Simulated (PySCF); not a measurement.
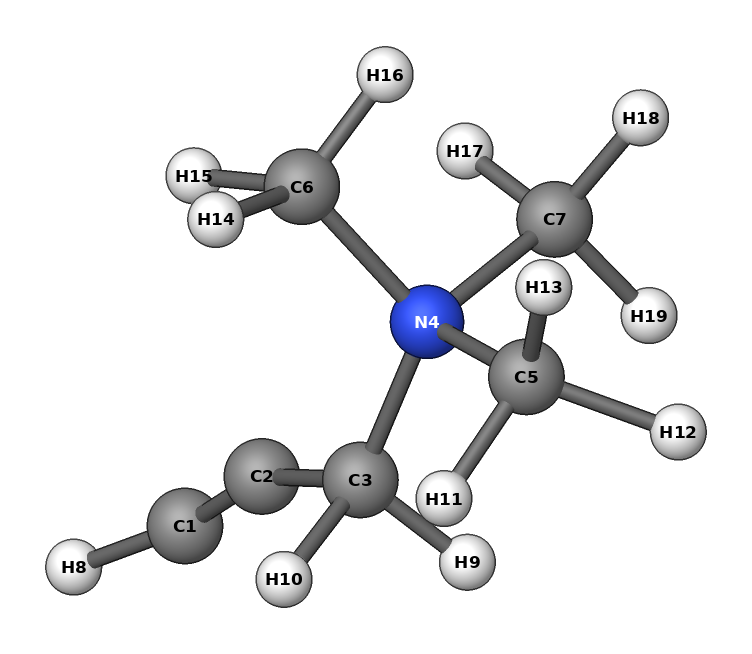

The questions are on isotropic NMR shieldings of the H atoms. The species has charge +1 and is a spin singlet. Geometry: a frame of a GFN2-xTB molecular-dynamics simulation, not a minimum. Properties computed with GIAO PBE0/pcSseg-1 NMR shielding, non-relativistic, gas phase (PySCF 2.14.0).

Which H atom is the most shielded (lowest chemical shift)?

H16 (29.86 ppm).

Which H atom is the least shielded (highest chemical shift)?

H12 (25.99 ppm).

How wide is the range of H shifts?

3.87 ppm.

Give the isotropic NMR shieldings of the H atoms atom by atom.

```tsv
atom	σ (ppm)
H8	26.04
H9	28.75
H10	26.13
H11	27.32
H12	25.99
H13	27.13
H14	26.31
H15	27.34
H16	29.86
H17	28.40
H18	28.37
H19	28.90
```

Time and hardware: the PBE0/pcSseg-1 NMR shielding run behind this (19 atoms in its input) took 43 s of wall time on one thread (processor not recorded).
